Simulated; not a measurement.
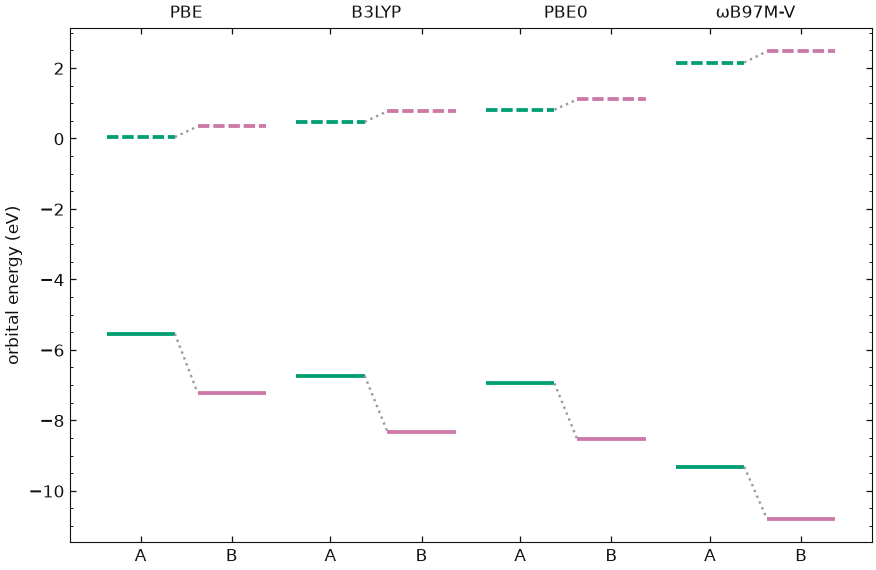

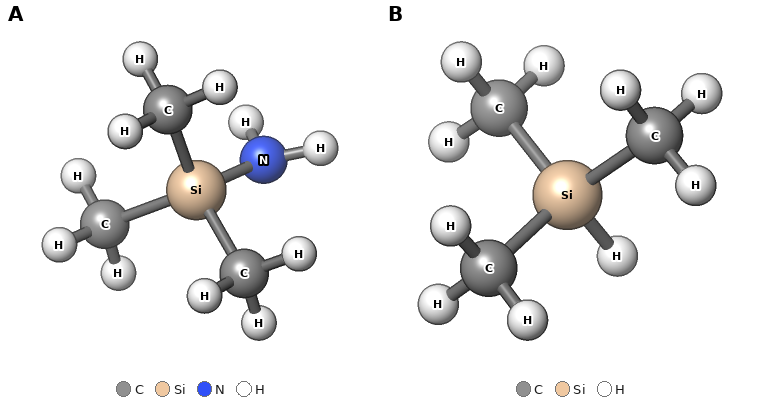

One change: A, C₃H₁₁NSi (SMILES C[Si](C)(C)N), becomes B, C₃H₁₀Si (SMILES C[SiH](C)C). NH₂ on Si is replaced by H. HOMO (solid) and LUMO (dashed) computed in def2-TZVPP at PBE0-D4/def2-TZVP geometries, both minima by their frequencies, gas phase. Empty levels above zero depend strongly on the basis.

What does the change do to HOMO and LUMO?

Answer. PBE: the HOMO falls by 1.68 eV, the LUMO rises by 0.30 eV, and the separation goes from 5.58 to 7.56 eV. B3LYP: the HOMO falls by 1.59 eV, the LUMO rises by 0.30 eV, and the separation goes from 7.20 to 9.10 eV. PBE0: the HOMO falls by 1.59 eV, the LUMO rises by 0.29 eV, and the separation goes from 7.76 to 9.64 eV. ωB97M-V: the HOMO falls by 1.48 eV, the LUMO rises by 0.32 eV, and the separation goes from 11.47 to 13.27 eV.

Do the functionals agree on the effect?

Answer. They agree on the direction for both levels; the HOMO shift lies between −1.68 and −1.48 eV and the LUMO shift between 0.29 and 0.32 eV, while the separations themselves differ by up to 5.9 eV between functionals.
